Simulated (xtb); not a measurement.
# GFN2-xTB (ALPB benzaldehyde) run of CH6B2ClN (SMILES CBB(N)Cl), part 2 of 3

xtb 6.7.1 later snapshot. The steps go on from the part before.

## 3. CH3: a geometry optimisation at GFN2-xTB (ALPB benzaldehyde)

The input, .CHRG:

```
0
```

The input, .UHF:

```
1
```

The input, start.xyz:

```xyz
4
start
C     -1.01236     0.84642     1.20340
H     -1.11960     1.91253     1.40246
H     -0.36227     0.42843     1.96733
H     -2.00852     0.42594     1.34710
```

Run with:

```
xtb start.xyz -o --alpb benzaldehyde > xtb.out
```

What it wrote:

```text
* xtb version 6.7.1
   ID    Z sym.   atoms
    1    6 C      1
    2    1 H      2-4

           -------------------------------------------------
          |                Calculation Setup                |
           -------------------------------------------------

          program call               : xtb start.xyz -o --alpb benzaldehyde
          coordinate file            : start.xyz
          omp threads                :                     1

           -------------------------------------------------
          |                 G F N 2 - x T B                 |
           -------------------------------------------------

      * Hamiltonian:
        H0-scaling (s, p, d)           1.850000    2.230000    2.230000
        zeta-weighting                 0.500000
      * Dispersion:
        s8                             2.700000
        a1                             0.520000
        a2                             5.000000
        s9                             5.000000
      * Repulsion:
        kExp                           1.500000    1.000000
        rExp                           1.000000
      * Coulomb:
        alpha                          2.000000
        third order                    shell-resolved
        anisotropic                    true
        a3                             3.000000
        a5                             4.000000
        cn-shift                       1.200000
        cn-exp                         4.000000
        max-rad                        5.000000

      * Solvation model:               ALPB
        Solvent                        benzaldehyde
        Parameter file                 internal GFN2-xTB/ALPB
        Dielectric constant                1.8220E+01
        Reference state                gsolv [1 M gas/solution]
        Free energy shift                  2.2608E-03 Eh       1.4187E+00 kcal/mol
        Temperature                        2.9815E+02 K
        Density                            1.0400E+00 kg/L
        Solvent mass                       1.0612E+02 g/mol
        Interaction kernel             P16
        Born radius scaling (c1)           1.8187E+00
        Born radii integrator          GBOBC
        Born offset                        0.0000E+00 a0       0.0000E+00 AA
        H-bond correction              true
        Ion screening                  false
        Surface tension                    1.0000E-05 Eh       1.5569E+01 dyn/cm
        Grid points                               230 per atom

          ...................................................
          :                      SETUP                      :
          :.................................................:
          :  # basis functions                   7          :
          :  # atomic orbitals                   7          :
          :  # shells                            5          :
          :  # electrons                         7          :
          :  max. iterations                   250          :
          :  Hamiltonian                  GFN2-xTB          :
          :  restarted?                      false          :
          :  GBSA solvation                   true          :
          :  PC potential                    false          :
          :  electronic temp.          300.0000000     K    :
          :  accuracy                    1.0000000          :
          :  -> integral cutoff          0.2500000E+02      :
          :  -> integral neglect         0.1000000E-07      :
          :  -> SCF convergence          0.1000000E-05 Eh   :
          :  -> wf. convergence          0.1000000E-03 e    :
          :  Broyden damping             0.4000000          :
          :  net charge                          0          :
          :  unpaired electrons                  1          :
          ...................................................

 iter      E             dE          RMSdq      gap      omega  full diag
   1     -3.5941333 -0.359413E+01  0.425E+00   14.41       0.0  T
   2     -3.6012799 -0.714658E-02  0.249E+00   14.65       1.0  T
   3     -3.6016183 -0.338352E-03  0.710E-01   14.66       1.0  T
[... 5 lines of this table left out ...]
   9     -3.6017197 -0.465850E-12  0.962E-06   14.56    5198.7  T

   *** convergence criteria satisfied after 9 iterations ***

         #    Occupation            Energy/Eh            Energy/eV
      -------------------------------------------------------------
         1        2.0000           -0.5796525             -15.7731
         2        2.0000           -0.4707340             -12.8093
         3        2.0000           -0.4676847             -12.7263
         4        1.0000           -0.3584487              -9.7539 (HOMO)
         5                          0.1765170               4.8033 (LUMO)
         6                          0.1924127               5.2358
         7                          0.2093482               5.6967
      -------------------------------------------------------------
                  HL-Gap            0.5349657 Eh           14.5572 eV
             Fermi-level           -0.2520163 Eh           -6.8577 eV

[... 12 lines left out ...]
         :: total energy              -3.550565519967 Eh    ::
[... 38 lines left out ...]
          :   energy convergence         0.5000000E-05 Eh   :
          :   grad. convergence          0.1000000E-02 Eh/α :
[... 25 lines left out ...]
 * total energy  :    -3.5505655 Eh     change       -0.1665335E-12 Eh
[... 17 lines left out ...]
 * total energy  :    -3.5602344 Eh     change       -0.9668848E-02 Eh
[... 17 lines left out ...]
 * total energy  :    -3.5624876 Eh     change       -0.2253248E-02 Eh
[... 17 lines left out ...]
 * total energy  :    -3.5638060 Eh     change       -0.1318400E-02 Eh
[... 17 lines left out ...]
 * total energy  :    -3.5641446 Eh     change       -0.3385956E-03 Eh
[... 17 lines left out ...]
 * total energy  :    -3.5642326 Eh     change       -0.8798622E-04 Eh
[... 16 lines left out ...]
 * total energy  :    -3.5642384 Eh     change       -0.5755722E-05 Eh
[... 15 lines left out ...]
 * total energy  :    -3.5642389 Eh     change       -0.5748046E-06 Eh
[... 4 lines left out ...]
   *** GEOMETRY OPTIMIZATION CONVERGED AFTER 8 ITERATIONS ***
[... 2 lines left out ...]
 total energy gain   :        -0.0136734 Eh       -8.5802 kcal/mol
[... 15 lines left out ...]
 final structure:
[... 21 lines left out ...]
          |                Final Singlepoint                |
[... 18 lines left out ...]
          :  -> SCF convergence          0.1000000E-05 Eh   :
          :  -> wf. convergence          0.1000000E-03 e    :
[... 10 lines left out ...]
   *** convergence criteria satisfied after 3 iterations ***

         #    Occupation            Energy/Eh            Energy/eV
      -------------------------------------------------------------
         1        2.0000           -0.5696806             -15.5018
         2        2.0000           -0.4723488             -12.8533
         3        2.0000           -0.4723428             -12.8531
         4        1.0000           -0.3308217              -9.0021 (HOMO)
         5                          0.1293951               3.5210 (LUMO)
         6                          0.2997311               8.1561
         7                          0.2997888               8.1577
      -------------------------------------------------------------
                  HL-Gap            0.4602168 Eh           12.5231 eV
             Fermi-level           -0.2511478 Eh           -6.8341 eV

 SCC (total)                   0 d,  0 h,  0 min,  0.000 sec
 SCC setup                      ...        0 min,  0.000 sec ( 17.337%)
 Dispersion                     ...        0 min,  0.000 sec (  2.124%)
 classical contributions        ...        0 min,  0.000 sec (  1.019%)
 integral evaluation            ...        0 min,  0.000 sec ( 14.888%)
 iterations                     ...        0 min,  0.000 sec ( 30.145%)
 molecular gradient             ...        0 min,  0.000 sec ( 24.250%)
 printout                       ...        0 min,  0.000 sec (  7.112%)

         :::::::::::::::::::::::::::::::::::::::::::::::::::::
         ::                     SUMMARY                     ::
         :::::::::::::::::::::::::::::::::::::::::::::::::::::
         :: total energy              -3.564238929066 Eh    ::
         :: w/o Gsasa/hb/shift        -3.562977571055 Eh    ::
         :: gradient norm              0.000152815728 Eh/a0 ::
         :: HOMO-LUMO gap             12.523136644200 eV    ::
         ::.................................................::
         :: SCC energy                -3.624099786667 Eh    ::
         :: -> isotropic ES            0.001777177383 Eh    ::
         :: -> anisotropic ES          0.001297654047 Eh    ::
         :: -> anisotropic XC          0.005915396737 Eh    ::
         :: -> dispersion             -0.000464160812 Eh    ::
         :: -> Gsolv                  -0.001269938426 Eh    ::
         ::    -> Gelec               -0.000008580415 Eh    ::
         ::    -> Gsasa               -0.003462338284 Eh    ::
         ::    -> Ghb                 -0.000059841895 Eh    ::
         ::    -> Gshift               0.002260822168 Eh    ::
         :: repulsion energy           0.059860857602 Eh    ::
         :: add. restraining           0.000000000000 Eh    ::
         :: total charge               0.000000000000 e     ::
         :::::::::::::::::::::::::::::::::::::::::::::::::::::

           -------------------------------------------------
          |                Property Printout                |
           -------------------------------------------------

    * Orbital Energies and Occupations

         #    Occupation            Energy/Eh            Energy/eV
      -------------------------------------------------------------
         1        2.0000           -0.5696806             -15.5018
         2        2.0000           -0.4723488             -12.8533
         3        2.0000           -0.4723428             -12.8531
         4        1.0000           -0.3308217              -9.0021 (HOMO)
         5                          0.1293951               3.5210 (LUMO)
         6                          0.2997311               8.1561
         7                          0.2997888               8.1577
      -------------------------------------------------------------
                  HL-Gap            0.4602168 Eh           12.5231 eV
             Fermi-level           -0.2511478 Eh           -6.8341 eV

     #   Z          covCN         q      C6AA      α(0)
     1   6          2.780    -0.154    31.955     9.259
     2   1          0.927     0.051     2.303     2.373
     3   1          0.927     0.051     2.303     2.373
     4   1          0.927     0.051     2.303     2.373

 Mol. C6AA /au·bohr⁶  :        104.087185
 Mol. C8AA /au·bohr⁸  :       2135.915895
 Mol. α(0) /au        :         16.378316

Wiberg/Mayer (AO) data.
largest (>0.10) Wiberg bond orders for each atom

 ---------------------------------------------------------------------------
     #   Z sym  total        # sym  WBO       # sym  WBO       # sym  WBO
 ---------------------------------------------------------------------------
     1   6      2.986 --     2      0.995     4      0.995     3      0.995
     2   1      0.997 --     1      0.995
     3   1      0.997 --     1      0.995
     4   1      0.997 --     1      0.995
 ---------------------------------------------------------------------------

Topologies differ in total number of bonds
Writing topology from bond orders to xtbtopo.mol

molecular dipole:
                 x           y           z       tot (Debye)
 q only:        0.000      -0.000      -0.000
   full:        0.000      -0.000      -0.000       0.000
molecular quadrupole (traceless):
                xx          xy          yy          xz          yz          zz
 q only:        0.100       0.028       0.143       0.151      -0.075      -0.243
  q+dip:        0.401       0.114       0.572       0.604      -0.302      -0.973
   full:        0.214       0.061       0.305       0.322      -0.161      -0.519

           -------------------------------------------------
          |                Geometry Summary                 |
           -------------------------------------------------

      molecular mass/u    :       15.0345581
   center of mass at/Å    :       -1.1257036       0.9033237       1.4801213
  moments of inertia/u·Å² :        0.1723375E+01   0.1723516E+01   0.3446891E+01
rotational constants/cm⁻¹ :        0.9781755E+01   0.9780955E+01   0.4890678E+01

 * 3 selected distances

     #   Z          #   Z                                           value/Å
     1   6          2   1                                         1.0676737 (max)
     1   6          3   1                                         1.0676536 (min)
     1   6          4   1                                         1.0676725

 * 1 distinct bonds (by element types)

   Z      Z             #   av. dist./Å        max./Å        min./Å
   1 H    6 C           3     1.0676666     1.0676737     1.0676536

optimized geometry written to: xtbopt.xyz

           -------------------------------------------------
          | TOTAL ENERGY               -3.564238929066 Eh   |
          | GRADIENT NORM               0.000152815728 Eh/α |
          | HOMO-LUMO GAP              12.523136644200 eV   |
           -------------------------------------------------

------------------------------------------------------------------------
------------------------------------------------------------------------
 total:
 * wall-time:     0 d,  0 h,  0 min,  0.010 sec
 *  cpu-time:     0 d,  0 h,  0 min,  0.010 sec
 * ratio c/w:     1.000 speedup
 SCF:
 * wall-time:     0 d,  0 h,  0 min,  0.001 sec
 *  cpu-time:     0 d,  0 h,  0 min,  0.001 sec
 * ratio c/w:     1.001 speedup
 ANC optimizer:
 * wall-time:     0 d,  0 h,  0 min,  0.004 sec
 *  cpu-time:     0 d,  0 h,  0 min,  0.004 sec
 * ratio c/w:     1.000 speedup
```

Standard error:

```text
normal termination of xtb
```

Run time: 0.021 s. Hardware: 1 thread of Arm Neoverse V2, shared host.

Step by step:

```
step  energy from the first frame kept (eV)
   0                                 0.0000
   1                                -0.2631
   2                                -0.3244
   3                                -0.3603
   4                                -0.3695
   5                                -0.3719
   6                                -0.3721
   7                                -0.3721
```

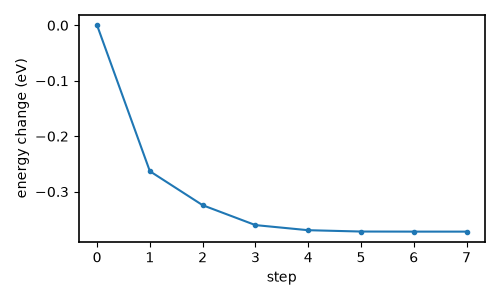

Energy along the run.

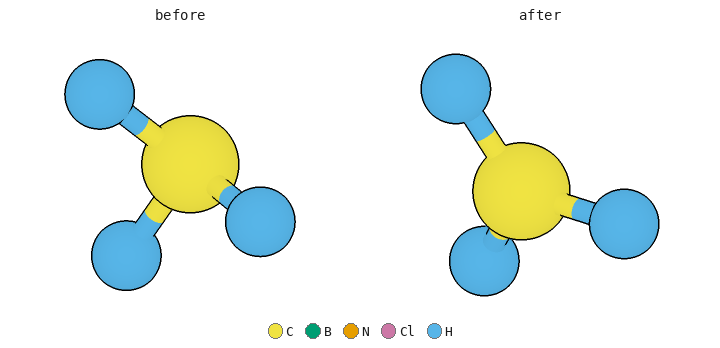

Before and after, at one scale.

After the run. Bond lengths: C1–H2 1.068 Å, C1–H3 1.068 Å, C1–H4 1.068 Å. Angles: H2–C1–H3 120.0°, H2–C1–H4 120.0°, H3–C1–H4 120.0°.

(Part 2 of 3 ends here.)
